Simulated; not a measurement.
# Single-point calculation of ZnSi₃N

ZnSi₃N (Cmmm, 5 atoms in the cell), set up with DFT, PBE, plane waves, PAW.

The structure was made by a generator, so it may or may not be a known phase.

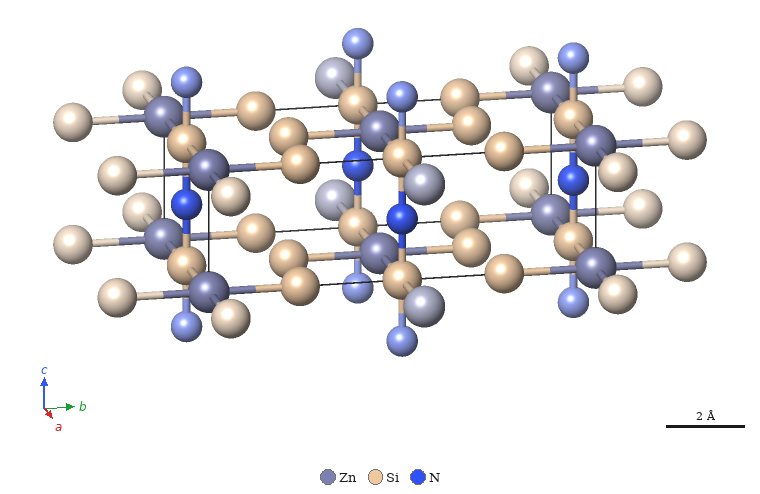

**Figure 1.** The structure (ball-and-stick view of the cell 2 times as large as that of the calculation, set on its symmetry axes, seen slightly off an axis; neighbours outside the cell are drawn fainter).

## Input file
```yaml
crystal:
  lattice:
    - [2.5617770222, -5.1019617622, 0.0]
    - [2.5617770222, 5.1019617622, 0.0]
    - [0.0, 0.0, 3.2644569467]
  atoms:
    - { symbol: Zn, position: [0.0, 0.0, 0.0] }
    - { symbol: Si, position: [0.7638172424, 0.2361827576, 0.0] }
    - { symbol: Si, position: [0.2361827576, 0.7638172424, 0.0] }
    - { symbol: Si, position: [0.5, 0.5, 0.0] }
    - { symbol: "N", position: [0.5, 0.5, 0.5] }
basis:
  ecutwfc: 420
kpoints:
  mp_grid: { grid: [8, 8, 12] }
hamiltonian:
  xc: pbe
scf:
  Occupations: { method: gaussian, width: 0.1 }
  max_iter: 80
output:
  forces: true
  eigenvalues: true
  stress: true
```

Command:
```bash
dft run input.yaml --threads 1 --pin off --max-ram 2560MiB --backend cpu --events-out ev --progress --plain --runs-dir out
```

## Log
```
Error: YAML parse error: error: line 19 column 3: unknown field `Occupations`, expected one of max_iter, algorithm, n_extra_bands, self_checks, convergence, lower_state_search, omitted_lower_state_checks, lower_solution_reach, mixing, occupations, eigensolver, initial_density, exx
  --> <input>:19:3
   |
17 |   xc: pbe
18 | scf:
19 |   Occupations: { method: gaussian, width: 0.1 }
   |   ^ unknown field `Occupations`, expected one of max_iter, algorithm, n_extra_bands, self_checks, convergence, lower_state_search, omitted_lower_state_checks, lower_solution_reach, mixing, occupations, eigensolver, initial_density, exx
20 |   max_iter: 80
21 | output:
   |
```

## Outcome

```csv
quantity,value
outcome,refused by the program
space group (tolerance 0.01 Å),Cmmm (65)
hardware,"1 thread of Intel Xeon @ 2.70GHz, 189 GiB of memory available, shared host"
```

## What went wrong

This input holds a deliberate fault: a misspelt key (`scf.occupations`). The program refused the input: “YAML parse error: error: line 19 column 3: unknown field `Occupations`, expected one of max_iter, algorithm, n_extra_bands, self_checks, convergence, lower_state_search, omitted_lower_state_checks, lower_solution_reach, mixing, occupations, eigensolver, initial_density, exx --> <input>:19:3 | 17 | xc: pbe 18 | scf: 19 …”

The run behind this (5 atoms in its input) lasted 0.03 s of wall time on one thread of Intel Xeon at 2.7 GHz. The machine was shared, so the time is rough. The program was a development build.
